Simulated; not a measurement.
# Lattice dynamics of Te2Mo monolayer (2H), part 2 of 3

Task: relax Te2Mo monolayer (2H), then find its harmonic phonons.

DFT PBEsol, scalar-relativistic, plane waves, PAW.

So far. Step 2 (Bringing the structure to rest): The program solves this slab on a cell height of its own, 31.0 Å, in place of the one typed.

### Step 3. Relaxing to small forces for the phonons

Phonons need a cell at rest on their own settings, so the relaxation is repeated with tight tolerances on forces and stress on the k mesh and occupations of the first response run.

input.yaml reads:

```yaml
crystal:
  lattice:
    - [3.4908832395, 0.0, 0.0]
    - [-1.7454416198, 3.0231935671, 0.0]
    - [0.0, 0.0, 31.0]
  atoms:
    - { symbol: Mo, position: [0.3333333333, 0.6666666667, 0.3225806452] }
    - { symbol: Te, position: [0.6666666667, 0.3333333333, 0.3807555797] }
    - { symbol: Te, position: [0.6666666667, 0.3333333333, 0.2644057106] }
  periodic: [true, true, false]
kpoints:
  mp_grid: { grid: [12, 12, 1] }
hamiltonian:
  xc: pbesol
scf:
  occupations: { method: fixed }
output:
  forces: true
  stress: true
  eigenvalues: true
  write_density: true
  write_potential: true
  elf: true
  volumetric_format: npy
relax:
  adjacent_minimum: "off"
  f_tol: 0.001
  max_steps: 60
  cell: { stress_2d_tol: 0.002 }
```

On the command line:

```console
dft run input.yaml --threads 8 --pin off --max-ram 14336MiB --backend cpu --events-out ev --progress --plain --runs-dir out
```

Numbers of over 12 decimals in the logs are rounded to 6 here.

The program printed:

```text
[...]
Crystal: 3 atoms, lattice volume = 327.162 Å³
Basis set: ecut = 420 eV, 6373 PW (Γ), exchange–correlation on 48×48×432 points (8 copies of the dense FFT grid, shifted against one another)
Bands: 28, of which v1, the nominal top of the filled ones, is band 23 counted from 1 (22 counted from 0)
Symmetry: 12 space group operations
[...]
° read free of the cell's end (the report's vacuum.weakly_bound_levels)
--- Relaxed structure (2 steps of the walk, 2 accepted, 1 SCFs on fresh bases) ---
[...]
cell:  # Å, volume = 327.1886 Å³
    - [3.491024, 2.8868643687708592e-11, 0]
    - [-1.745512, 3.023316, 0]
    - [0, 0, 31.0]
  atoms:
    - { symbol: Mo, position: [0.333333, 0.666667, 0.322581] }
    - { symbol: Te, position: [0.666667, 0.333333, 0.380755] }
    - { symbol: Te, position: [0.666667, 0.333333, 0.264406] }
[key lines of the parts left out:]
SCF converged after 8 iterations
Free energy (F): -18701.276514 eV
Fermi energy:    -4.926739 eV
P = ½ c Tr σ = -0.0017 N/m
```

Wall time 14 s (8 threads of AMD EPYC 7R43, shared host); peak memory 0.95 GiB.

Little changed from the start: no atom moved by 0.005 Å and no cell edge by 0.1 %.

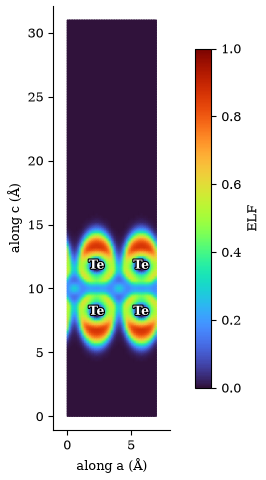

ELF in the ac plane at fractional y = 0.333, with atoms of Te within 0.2 Å of it. It is the smooth field of the valence electrons, not physical close to the nuclei.

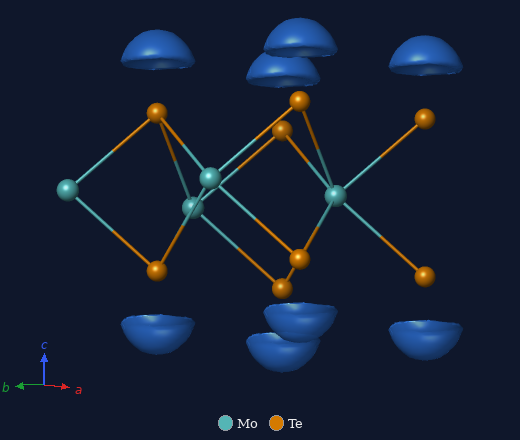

Surface of ELF = 0.79. 2×2×1 cells are drawn.

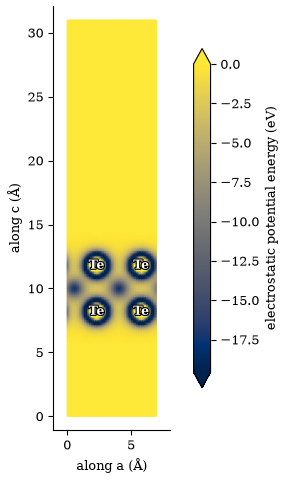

Electrostatic potential energy in the ac plane at fractional y = 0.333, with atoms of Te within 0.2 Å of it. With pseudopotentials it is smooth inside the atoms' cores, unlike the true potential.

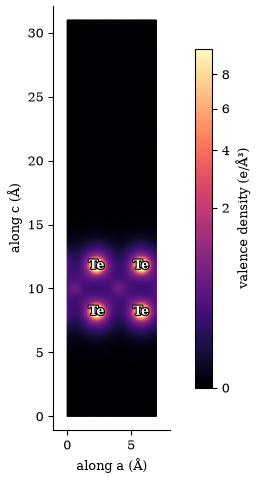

Valence density in the ac plane at fractional y = 0.333, with atoms of Te within 0.2 Å of it. It is the smooth field of the valence electrons, not physical close to the nuclei. The colour scale is stretched toward low values.

The largest force component left is 0.31 meV/Å, within the tolerances set.

### Step 4. Zone-centre response

The zone centre comes first: it holds the modes that light can see, as far as symmetry allows. The response to a homogeneous field gives the Born charges and the dielectric tensor, and its change with displacement the Raman tensors.

input.yaml reads:

```yaml
crystal:
  lattice:
    - [3.4910244556, 0.0, 0.0]
    - [-1.7455122278, 3.0233158638, 0.0]
    - [0.0, 0.0, 31.0]
  atoms:
    - { symbol: Mo, position: [0.3333333333, 0.6666666667, 0.3225806452] }
    - { symbol: Te, position: [0.6666666667, 0.3333333333, 0.3807550783] }
    - { symbol: Te, position: [0.6666666667, 0.3333333333, 0.2644062121] }
  periodic: [true, true, false]
kpoints:
  mp_grid: { grid: [12, 12, 1] }
hamiltonian:
  xc: pbesol
scf:
  occupations: { method: fixed }
output:
  eigenvalues: true
phonons:
  method: dfpt
  dielectric: true
  raman: true
```

The program printed:

```text
Warning: phonons.dielectric: true without phonons.rigid_motions: the static dielectric tensor ε⁰ will be withheld (ε∞, Z* and the rows of modes are given); for a crystal or a slab, whose only rigid motions are the translations, set phonons.rigid_motions: translations
Warning: crystal.symmetry: narrowed to the stabiliser of the run's FFT grids — unitary ops 12 → 6. A phonons.method: dfpt run fills in the rows of the dynamical matrix that it does not solve by its symmetry operations, which is exact only for operations that map its FFT grids onto themselves: filled in by any other, the frequencies could depend on the order in which like atoms are typed, or, by more than the grids' own error, on where the crystal sits among the grids' points. Excluded: 6 operations. The run can therefore solve more perturbations, solve them on more k-points, or both, and cost more. [rest of the remark cut]
[...]
Crystal: 3 atoms, lattice volume = 327.189 Å³
Basis set: ecut = 420 eV, 6373 PW (Γ), exchange–correlation on 48×48×432 points (8 copies of the dense FFT grid, shifted against one another)
Bands: 28, of which v1, the nominal top of the filled ones, is band 23 counted from 1 (22 counted from 0)
Symmetry: 12 space group operations
k-points: 43 of 144 (irreducible under 2 space group operations, time reversal used)
[...]
SCF iter   1: F=—  HF=-18701.271971 eV  |F-HF|=—  |Δ(HF+E_count)|=         —  Δρ=2.72e-3  dr2=1.30e-2  ethr=1.77e-3  ⟨swp⟩=7.7  Hψ=5905  notcnv=0  defer=125
[...]
SCF iter  10: F=-18701.276514 eV  HF=-18701.276514 eV  |F-HF|=6.18e-11  |Δ(HF+E_count)|=   1.35e-9  Δρ=5.83e-8  dr2=1.19e-11  ethr=1.00e-12  ⟨swp⟩=28.1  Hψ=13149  notcnv=0
SCF 1 converged in 10 iterations: F = -18701.276514 eV  dr2 = 1.19e-11
[...]
DFPT response loops at Γ: preconditioner auto → none (the input reference at scf.mixing.eps_inf says where Resta's filter doesn't serve); β = 0.50; Broyden in place of MSR1
── the response to a field inside a basis, on 16×16×2 k-points: an SCF that follows is theirs, and a resumed run solves both again ──
Bands: 24, of which v1, the nominal top of the filled ones, is band 23 counted from 1 (22 counted from 0)
k-points: 136
[...]
Eigensolver: Dense (136 Hₖ)
SCF iter   1: F=—  HF=-18701.264304 eV  |F-HF|=—  |Δ(HF+E_count)|=         —  Δρ=6.38e-5  dr2=2.95e-6  ethr=1.00e-1
[...]
SCF iter   7: F=-18701.264308 eV  HF=-18701.264308 eV  |F-HF|=2.91e-11  |Δ(HF+E_count)|=  6.18e-11  Δρ=2.87e-8  dr2=9.89e-12  ethr=1.15e-12
SCF 1 converged in 7 iterations: F = -18701.264308 eV  dr2 = 9.89e-12
[...]
SCF converged after 10 iterations
Free energy (F): -18701.276514 eV
[...]
Internal energy: -18701.276514 eV  (E = F + TS)
E sigma→0 (E₀):  -18701.276514 eV
Fermi energy:    -4.926744 eV
[...]
--- Band table (eV; the first three rows and the last of 43) ---
  k-point 0: bands = [... 19 lower, -6.5582, -5.7537, -5.7537, -5.4935, -1.6543 (-1.6543°), -1.6543 (-1.6543°), -1.3574, -1.3574, ... 1 higher]
  k-point 1: bands = [... 19 lower, -6.4739, -5.8862, -5.6811, -5.4943, -2.0780, -1.9605, -1.5804 (-1.5804°), -1.5729, ... 1 higher]
  k-point 2: bands = [... 19 lower, -6.2352, -6.2115, -5.7446, -5.5561, -2.8843, -2.6299, -2.0896, -1.3979, ... 1 higher]
  k-point 42: bands = [... 19 lower, -7.8848, -7.6450, -6.3611, -5.2370, -3.4403, -2.9933, -2.8427, -1.0978, ... 1 higher]
  ° read free of the cell's end (the report's vacuum.weakly_bound_levels)
--- Phonons (Γ-DFPT): 6 representative perturbations + reference, on 43 of 144 k-points (Σ response iterations 25) ---
  ASR residual: 2.767e-4 → 0.000e0 eV/Å²; symmetrization residual: 7.233e-5 eV/Å²
  The last average, over the group as it would stand without the narrowing to the FFT grids, took up to 1.883e-6 eV/Å² of the zone centre's force constants
  ASR residual per site (eV/Å²): 2.77e-4 1.81e-4 1.85e-4
  Γ frequencies (cm⁻¹): 0.00 0.00 0.00 118.18 118.18 173.33 238.21 238.21 295.28
  ε∞ (high-frequency dielectric tensor):
        5.146432     0.000000     0.000000
        0.000000     5.146432     0.000000
        0.000000     0.000000     1.202958
  α∞ (the layer's polarisability for a field applied outside it; Å, Gaussian; ε∞ is over the cell's 31.000 Å):
       10.228839     0.000000     0.000000
        0.000000    10.228839     0.000000
        0.000000     0.000000     0.500677
  ε⁰ (static dielectric tensor): not given — the deck does not say what the cell's rigid motions are, and on a molecule in a box or a wire the rigid rotations would enter the sum over the modes at Γ. For a crystal or a slab, whose only rigid motions are the translations, set phonons.rigid_motions: translations.
  Born effective charges Z* (e; rows j = field, columns β = displacement):
    site 0:
        -3.31234    0.00000   -0.00000
         0.00000   -3.31234    0.00000
         0.00000    0.00000   -0.15899
    site 1:
         1.65617   -0.00000    0.00000
        -0.00000    1.65617    0.00000
         0.00000   -0.00000    0.07950
    site 2:
         1.65617    0.00000   -0.00000
         0.00000    1.65617   -0.00000
        -0.00000    0.00000    0.07950
  Z* charge neutrality: 1.597e-3 e pre-enforcement
  solved inside a basis spanned on kpoints, on 16×16×2 k-points transformed towards the longest dipole: ε∞ is read to err by 1.7e-2, Z* by 1.8e-2 e (field_mesh: kpoints solves on kpoints); Z* is corrected for what the basis lacks
  Raman tensors (in the event stream and the table raman_tensors.tsv): an entry may err by 2.8e-1 Å², one of the second-order susceptibility by 1.5e-1 pm/V (basis, points and sum rule); their sum over the sites missed zero by 3.307e-4 Å² ahead of its enforcement
  optical modes at Γ without the LO–TO term, one row a degenerate level:
      ω (cm⁻¹)  modes    IR ((D/Å)²/amu)  static Raman (Å⁴/amu)  depolarisation
        118.18      2             0.0000                 0.1284           0.750
        173.33      1             0.0000               454.6832           0.117
        238.21      2             7.2599                 0.7518           0.750
        295.28      1             0.0084                 0.0000               —
```

Wall time 14 min (8 threads); peak memory 3.6 GiB.

This step gave:

* sum-rule residual before enforcement: 2.77e-4 eV/Å²
* miss of the charge sum rule: 0.001597 e
* estimated error of the dielectric tensor: 0.01658
* estimated error of the Born charges: 0.01787 e
* point group: -6m2
* highest optical mode at the zone centre (no LO-TO term): 295.3 cm⁻¹
* lowest optical zone-centre mode: 118.2 cm⁻¹
* largest Born charge (third of the trace): -2.261 e

Without the LO-TO term. Patterns of degenerate modes are one choice out of their space. Modes at Γ, with each element's share of the kinetic energy:

```tsv
mode	frequency (cm⁻¹)	symmetry	Mo %	Te %
1	0.0	acoustic	27	73
2	0.0	acoustic	27	73
3	0.0	acoustic	27	73
4	118.2	E''	0	100
5	118.2	E''	0	100
6	173.3	A1'	0	100
7	238.2	E'	73	27
8	238.2	E'	73	27
9	295.3	A2''	73	27
```

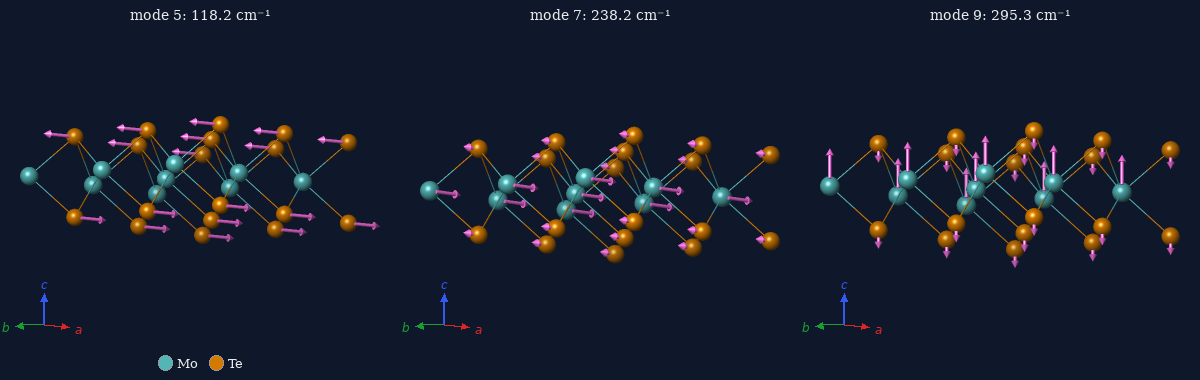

Displacement patterns of modes 5, 7 and 9 at Γ; arrows are exaggerated. 3×3×1 cells are drawn.

High-frequency dielectric tensor, averaged over the cell of height 31.0 Å or as lengthened by the program, vacuum included. Tensor:

```tsv
	x	y	z
x	5.146	0	0
y	0	5.146	0
z	0	0	1.203
```

Born charge (rows field, columns displacement) (e), principal values of the symmetric part by kind of site:

```tsv
atom	atoms with these values	low	middle	high	mean
Mo1	1	-3.31	-3.31	-0.16	-2.26
Te2	2	0.08	1.66	1.66	1.13
```

In full for Te2:

```
1.66 0.00 0.00
0.00 1.66 0.00
0.00 0.00 0.08
```

Transverse modes. Lines of the infrared spectrum (strongest = 100):

```tsv
position (cm⁻¹)	label	relative intensity
118	E''	0.0
173	A1'	0.0
238	E'	100
295	A2''	0.1
```

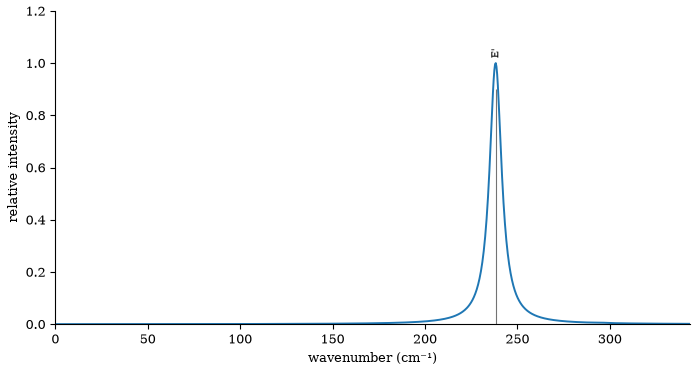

The infrared spectrum, broadened with Lorentzians of width 8 cm⁻¹; bars mark the lines.

Activity x (w_L - w)^4 (n + 1)/w, 532 nm, 300 K; the tensors are static ones, while 532 nm light lies above the computed direct gap, where resonance would change the heights. Raman lines, with heights relative to the strongest:

```tsv
position (cm⁻¹)	label	relative intensity
118	E''	0.1
173	A1'	100
238	E'	0.1
295	A2''	0.0
```

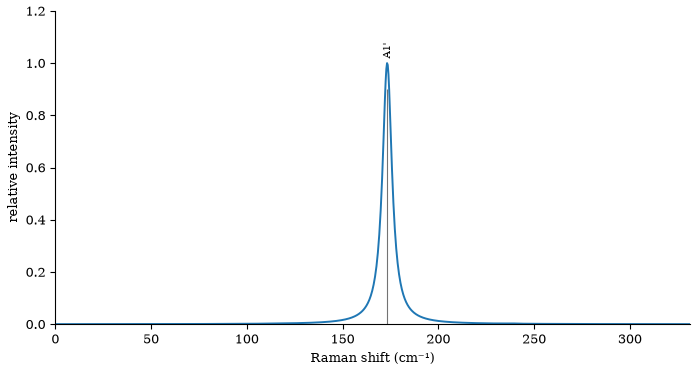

The Raman spectrum, broadened with Lorentzians of width 6 cm⁻¹; bars mark the lines.

Before it was imposed, the acoustic sum rule was missed by 2.8e-4 eV/Å² and the charge sum rule by 0.0016 e. Small misses are needed for a sound result but don't prove that mesh and cutoff are converged. The lowest optical mode is real, 118 cm⁻¹.

(Part 2 of 3 ends here.)

[Logs are printed without paths, hosts, clocks, repeated set-up lines and the standing remarks that a program may print on its own settings, such as how far it seeks lower states.]

[Hosts, paths, dates, database ids (printed as entryN), source tags and the programs' standing remarks are cut or masked in the printed files.]
